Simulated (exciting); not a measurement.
# Al K-edge absorption of AlN, all-electron BSE, part 2 of 3

Aim: the Al K absorption edge of AlN with the electron–hole interaction treated explicitly, and what each term of the kernel does.

exciting sodium; X-ray absorption, core-level Bethe-Salpeter equation, exchange and statically screened direct term, Tamm-Dancoff, all-electron LAPW+lo PBE.

So far. Step 3 (A richer basis for the empty states): Against the first ground state the total energy moves by -5 meV an atom and the gap by 0.00 eV.

## Step 4: Screening, kernels and BSE for Al atom 1

The absorber has 4 N at 1.89 Å (tetrahedral, site symmetry -43m).

Input file input.xml:

```
<input>
  <title>AlN</title>
  <structure speciespath="." autormt="false" epslat="1.0e-5">
    <crystal>
      <basevect>0.0000000000 4.1271496848 4.1271496848</basevect>
      <basevect>4.1271496848 0.0000000000 4.1271496848</basevect>
      <basevect>4.1271496848 4.1271496848 0.0000000000</basevect>
    </crystal>
    <species speciesfile="Al.xml" rmt="2.010">
      <atom coord="0.0000000000 0.0000000000 0.0000000000"/>
    </species>
    <species speciesfile="N.xml" rmt="1.457">
      <atom coord="0.2500000000 0.2500000000 0.2500000000"/>
    </species>
  </structure>
  <groundstate do="skip" xctype="GGA_PBE" ngridk="6 6 6" rgkmax="7" gmaxvr="14" nempty="8" swidth="0.001" maxscl="100" epsengy="1e-5"/>
  <xs xstype="BSE" ngridk="6 6 6" ngridq="6 6 6" vkloff="0.097 0.273 0.493" rgkmax="7" nempty="15" gqmax="3" lmaxapwwf="5" lmaxemat="2" broad="0.01654" tevout="true">
    <energywindow intv="54.917 56.534" points="440"/>
    <screening screentype="full" nempty="29"/>
    <BSE xas="true" xasspecies="1" xasatom="1" xasedge="K" bsetype="singlet" nstlxas="1 11"/>
    <qpointset>
      <qpoint>0 0 0</qpoint>
    </qpointset>
    <plan>
      <doonly task="xsgeneigvec"/>
      <doonly task="writepmatxs"/>
      <doonly task="scrgeneigvec"/>
      <doonly task="scrwritepmat"/>
      <doonly task="screen"/>
      <doonly task="scrcoulint"/>
      <doonly task="exccoulint"/>
    </plan>
  </xs>
</input>
```

Input file input.xml for the last start (plan only):

```
  <plan>
    <doonly task="bse"/>
  </plan>
```

Command:

```console
OMP_NUM_THREADS=1 mpirun -n 2 exciting
OMP_NUM_THREADS=2 exciting
```

Numbers of over 12 decimals in the logs are rounded to 6 here.

What it wrote:

```text
| EXCITING SODIUM started for task xsgeneigvec ( 301)                          =
One-shot GS runs for BSE calculations
One-shot GS runs for k+qmt/2 grids
Info(xsgeneigvec): Generating eigenvectors for Q-point      1
Info(xsgeneigvec): Generation of eigenvectors finished
| EXCITING SODIUM started for task writepmatxs ( 320)                          =
Info(writepmatxs): Momentum matrix elements finished
| EXCITING SODIUM started for task scrgeneigvec ( 401)                         =
One-shot GS runs for BSE calculations
One-shot GS runs for k+qmt/2 grids
Info(xsgeneigvec): Generating eigenvectors for Q-point      1
Using screening GS parameters.
Info(xsgeneigvec): Generation of eigenvectors finished
| EXCITING SODIUM started for task scrwritepmat ( 420)                         =
Info(writepmatxs): Momentum matrix elements finished
Info(scrwritepmat): Momentum matrix elements for screening finished
| EXCITING SODIUM started for task screen ( 430)                               =
Info(screenlauncher): Calculating screening for unshifted q-grid.
Info(screenlauncher): Number of q points:      22
Info(screenlauncher): lowest (partially)  unoccupied state:      8
Info(screenlauncher): highest (partially) occupied state  :      7
Info(screenlauncher): number of occupied states considered:    7
Info(screenlauncher): number of unoccupied states considered:   30
Info(screenlauncher): Starting loop over q-points
Info(screenlauncher): Screening for unshifted q-grid finished
Info(screenlauncher): Screening finished
| EXCITING SODIUM started for task scrcoulint ( 440)                           =
Info(scrcoulintlauncher): Setting up screened Coulomb interaction matrix W.
Info(scrcoulintlauncher): Using momentum transfer vectors from list :   1 to  1
Info(scrcoulintlauncher): Calculating screened Coulomb interaction matrix W
Info(scrcoulintlauncher): Momentum transfer list index: iqmt=  1
Info(scrcoulintlauncher): Momentum transfer: vqmtl=   0.000   0.000   0.000
Info(scrcoulintlauncher): Calculating RR block of W
Info(scrcoulint): Inspecting occupations...
Info(setranges_modxs): Number of non-reduced k-points:      216
Info(setranges_modxs): Number of states considered:       23
Info(setranges_modxs): Number of (partially) occupied states:        4
Info(setranges_modxs): Highest (partially) occupied states:        7
Info(setranges_modxs): Number of (partially) unoccupied states:       16
Info(setranges_modxs): Lowest (partially) unoccupied states:        8
Info(scrcoulint): Selecting transitions...
Info(select_transitions): Inspecting transitions in the  band interval:
  lowest occupied state:   1
  highest occupied state:   2
  lowest unoccupied state:   8
  highest unoccupied state:  18
  Opening gap with a scissor of:      0.000/H      0.000/eV
Info(select_transitions): Number of participating transitions:    4752
Info(scrcoulint): Size of file SCCLI will be about     0.169024 GB
Info(scrcoulint): Using q-grid
Info(scrcoulint): Number of reduced q-points:     22
Info(scrcoulint): Number of non-reduced q-points:    216
Info(scrcoulint): Calculating W(G1,G2,qr) fourier coefficients
Info(scrcoulint): Calculating W matrix elements
Info(scrcoulintlauncher): Screened coulomb interaction finished for iqmt=   1
| EXCITING SODIUM started for task exccoulint ( 441)                           =
Info(exccoulintlauncher): Setting up exchange interaction matrix V.
Info(exccoulintlauncher): Using momentum transfer vectors from list :   1 to  1
Info(exccoulintlauncher):Calculating exchange interaction matrix V
Info(exccoulintlauncher): Momentum transfer list index: iqmt=  1
Info(exccoulintlauncher): Momentum transfer: vqmtl=   0.000   0.000   0.000
Info(exccoulintlauncher): Calculating RR block of V
Info(exccoulint): Inspecting occupations...
Info(setranges_modxs): Number of non-reduced k-points:      216
Info(setranges_modxs): Number of states considered:       23
Info(setranges_modxs): Number of (partially) occupied states:        4
Info(setranges_modxs): Highest (partially) occupied states:        7
Info(setranges_modxs): Number of (partially) unoccupied states:       16
Info(setranges_modxs): Lowest (partially) unoccupied states:        8
Info(exccoulint): Selecting transitions...
Info(select_transitions): Inspecting transitions in the  band interval:
  lowest occupied state:   1
  highest occupied state:   2
  lowest unoccupied state:   8
  highest unoccupied state:  18
  Opening gap with a scissor of:      0.000/H      0.000/eV
Info(select_transitions): Number of participating transitions:    4752
Info(exccoulint): Size of file EXCLI will be about     0.169024 GB
Info(exccoulint): Generating plane wave matrix elements for momentum transfer iqmt=   1
  Timing (in seconds)	   :     271.752
Info(exccoulint): Generating V matrix elements
Info(exccoulint): Zeroing Coulomb potential at G+qmt index:  1
Info(exccoulintlauncher): Exchange interaction finished for iqmt=   1
| EXCITING SODIUM started for task bse ( 445)                                  =
Info(bselauncher): Init time:    0.303894
Info(bselauncher): Setting up and diagonalizing BSE Hamiltonian.
Info(bselauncher): Using momentum transfer vectors from list :   1 to  1
Info(bselauncher): Distributing qmt-points over   1 processes.
Info(bselauncher): BSE type: singlet
Info(bselauncher): Momentum transfer list index: iqmt=  1
Info(bselauncher): Momentum transfer: vqmtl=   0.000   0.000   0.000
Info(bse): Inspecting occupations...
Info(setranges_modxs): Number of non-reduced k-points:      216
Info(setranges_modxs): Number of states considered:       23
Info(setranges_modxs): Number of (partially) occupied states:        4
Info(setranges_modxs): Highest (partially) occupied states:        7
Info(setranges_modxs): Number of (partially) unoccupied states:       16
Info(setranges_modxs): Lowest (partially) unoccupied states:        8
Info(select_transitions): Inspecting transitions in the  band interval:
  lowest occupied state:   1
  highest occupied state:   2
  lowest unoccupied state:   8
  highest unoccupied state:  18
  Opening gap with a scissor of:      0.000/H      0.000/eV
Info(select_transitions): Number of participating transitions:    4752
Info(bse): Selecting transitions...
Info(bse):bsegap (eV):  1506.633994
Info(bse): Assembling BSE matrix
  RR/RA blocks of global BSE-Hamiltonian:
  Size of the Hamiltonian:    4752
  Number of k-points:     216
  Distributing matrix to   1 processes
  Local matrix shape   4752 x  4752
Info(bse): max local RAM needed for BSE matrices ~     0.336491 GB
Info(setup_bse_block): Setting up RR part of hamiltonian
Info(setup_bse_block): Singlet spin state
Info(bse): Diagonalizing RR Hamiltonian (TDA)
Info(bse): Invoking Lapack routine ZHEEVR
      4752 eigen solutions found in the interval:
         i1=       1 i2=    4752
Info(bse): Writing excition energies and oscillator strengths to text file.
Info(makespectrum_dist): Making spectrum using formula for coupling with time reversed AR basis.
Info(makespectrum_dist): Using formalism for vanishing momentum transfer.
Info(writederived): Writing quantities derived from the macroscopic dielectric function.
Info(bselauncher): Spectrum finished for iqmt=  1
Info(bselauncher): All done for BSE type singlet
```

Run time: 19 min. Hardware: 2 MPI ranks of Arm Neoverse V2, shared host.

Wall time by task: xsgeneigvec 7 s, writepmatxs 10 s, scrgeneigvec 7.5 s, scrwritepmat 2.1 s, screen 2.8 min, scrcoulint 9.8 min, exccoulint 4.5 min, bse 83 s.

The Al K spectrum of Al atom 1 (energy from the Kohn–Sham onset, core level to the lowest empty state found on the meshes used, 1506.38 eV; the ground-state mesh sets it, and the shifted mesh has its lowest transition 0.26 eV above it; Im ε scaled to the maximum of the singlet run; cut below the end of the band set):

```
E (eV)  Im ε
  -3.0  0.02
  -2.0  0.04
  -1.0  0.09
   0.0  0.31
   1.0  0.37
   2.0  0.35
   3.0  0.33
   4.0  0.32
   5.0  0.91
   6.0  0.88
   7.0  0.83
   8.0  0.45
   9.0  0.32
  10.0  0.30
  11.0  0.36
  12.0  0.30
  13.0  0.23
  14.0  0.20
  15.0  0.24
  16.0  0.22
  17.0  0.26
  18.0  0.42
  19.0  0.43
  20.0  0.23
```

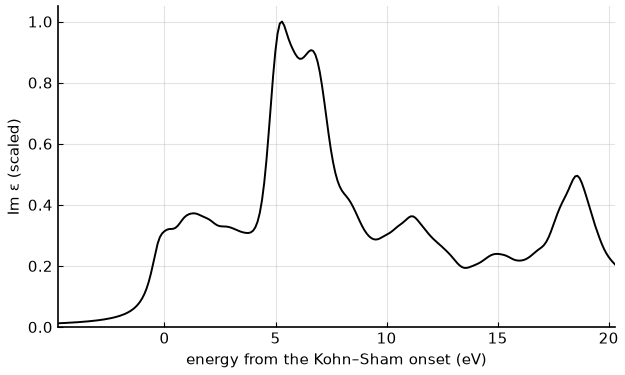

The Al K edge of Al atom 1.

Maxima (height): 1.3 eV (0.37), 5.3 eV (1.00), 6.6 eV (0.91), 11.1 eV (0.36), 15.0 eV (0.24) and 18.6 eV (0.50).

The Hamiltonian has 4752 rows. The lowest groups of eigenvalues and the brightest ones, on the scale above (the program counts from the shifted mesh's onset, 0.26 eV higher). Core spinors bring spin-forbidden partners, so dark means forbidden by spin or by symmetry, and the shifted mesh splits states that symmetry would keep together:

```
energy (eV)  states within 10 meV  relative strength
     -0.308                     2               0.44
     -0.240                     4               1.00
      0.123                     2               0.24
      0.133                     2               0.37
      0.163                     2               0.30
      0.323                     2              0.017
      4.845                     4               0.62
      5.103                     2               0.62
      5.220                     2               0.47
      5.267                     4               0.54
      6.676                     4               0.52
      7.206                     4               0.60
```

## Step 5: Independent particles

input.xml: that of step 4 with these lines changed.

```diff
@@ -19,3 +19,3 @@
     <screening screentype="full" nempty="29"/>
-    <BSE xas="true" xasspecies="1" xasatom="1" xasedge="K" bsetype="singlet" nstlxas="1 11"/>
+    <BSE xas="true" xasspecies="1" xasatom="1" xasedge="K" bsetype="IP" nstlxas="1 11"/>
     <qpointset>
@@ -24,9 +24,3 @@
     <plan>
-      <doonly task="xsgeneigvec"/>
-      <doonly task="writepmatxs"/>
-      <doonly task="scrgeneigvec"/>
-      <doonly task="scrwritepmat"/>
-      <doonly task="screen"/>
-      <doonly task="scrcoulint"/>
-      <doonly task="exccoulint"/>
+      <doonly task="bse"/>
     </plan>
```

Command:

```console
OMP_NUM_THREADS=2 exciting
```

What it wrote:

```text
| EXCITING SODIUM started for task bse ( 445)                                  =
Info(bselauncher): Init time:    0.302773
Info(bselauncher): Setting up and diagonalizing BSE Hamiltonian.
Info(bselauncher): Using momentum transfer vectors from list :   1 to  1
Info(bselauncher): Distributing qmt-points over   1 processes.
Info(bselauncher): BSE type: IP
Info(bselauncher): Momentum transfer list index: iqmt=  1
Info(bselauncher): Momentum transfer: vqmtl=   0.000   0.000   0.000
Info(bse): Inspecting occupations...
Info(setranges_modxs): Number of non-reduced k-points:      216
[...]
highest unoccupied state:  18
  Opening gap with a scissor of:      0.000/H      0.000/eV
Info(select_transitions): Number of participating transitions:    4752
Info(bse): Selecting transitions...
Info(bse):bsegap (eV):  1506.633994
Info(bse): IP requested, nothing much to do
Info(bse): Writing excition energies and oscillator strengths to text file.
Info(makespectrum_dist): Making spectrum using formula for coupling with time reversed AR basis.
Info(makespectrum_dist): Using formalism for vanishing momentum transfer.
Info(writederived): Writing quantities derived from the macroscopic dielectric function.
Info(bselauncher): Spectrum finished for iqmt=  1
Info(bselauncher): All done for BSE type IP
```

Run time: 1.5 s. Hardware: 2 threads.

Maxima (height): 3.5 eV (0.15), 9.4 eV (0.74), 12.4 eV (0.56) and 15.5 eV (0.34). Against the singlet run the r.m.s. difference is 76 %. Moving the earlier curve by +3.5 eV leaves 35 %. The highest maximum lies at 9.4 eV (0.74), against 5.3 eV (1.00).

## Step 6: Exchange alone

input.xml: that of step 5 with these lines changed.

```diff
@@ -19,3 +19,3 @@
     <screening screentype="full" nempty="29"/>
-    <BSE xas="true" xasspecies="1" xasatom="1" xasedge="K" bsetype="IP" nstlxas="1 11"/>
+    <BSE xas="true" xasspecies="1" xasatom="1" xasedge="K" bsetype="RPA" nstlxas="1 11"/>
     <qpointset>
```

Command:

```console
OMP_NUM_THREADS=2 exciting
```

What it wrote:

```text
| EXCITING SODIUM started for task bse ( 445)                                  =
Info(bselauncher): Init time:    0.303112
Info(bselauncher): Setting up and diagonalizing BSE Hamiltonian.
Info(bselauncher): Using momentum transfer vectors from list :   1 to  1
Info(bselauncher): Distributing qmt-points over   1 processes.
Info(bselauncher): BSE type: RPA
Info(bselauncher): Momentum transfer list index: iqmt=  1
Info(bselauncher): Momentum transfer: vqmtl=   0.000   0.000   0.000
Info(bse): Inspecting occupations...
Info(setranges_modxs): Number of non-reduced k-points:      216
[...]
Info(setup_bse_block): Setting up RR part of hamiltonian
Info(setup_bse_block): Using RPA approximation
Info(bse): Diagonalizing RR Hamiltonian (TDA)
Info(bse): Invoking Lapack routine ZHEEVR
      4752 eigen solutions found in the interval:
         i1=       1 i2=    4752
Info(bse): Writing excition energies and oscillator strengths to text file.
Info(makespectrum_dist): Making spectrum using formula for coupling with time reversed AR basis.
Info(makespectrum_dist): Using formalism for vanishing momentum transfer.
Info(writederived): Writing quantities derived from the macroscopic dielectric function.
Info(bselauncher): Spectrum finished for iqmt=  1
Info(bselauncher): All done for BSE type RPA
```

Wall time 81 s (2 threads).

Maxima (height): 3.5 eV (0.15), 9.4 eV (0.74), 12.4 eV (0.56) and 15.5 eV (0.34). The spectrum is that of the independent-particle run within 1 %.

(Continued in part 3 of 3.)

[Banner, clock and machine lines of the logs are left out without a mark of their own.]

[Logs are printed without paths, hosts, clocks, repeated set-up lines and the standing remarks that a program may print on its own settings, such as how far it seeks lower states.]

[Hosts, paths, dates, database ids (printed as entryN), source tags and the programs' standing remarks are cut or masked in the printed files.]
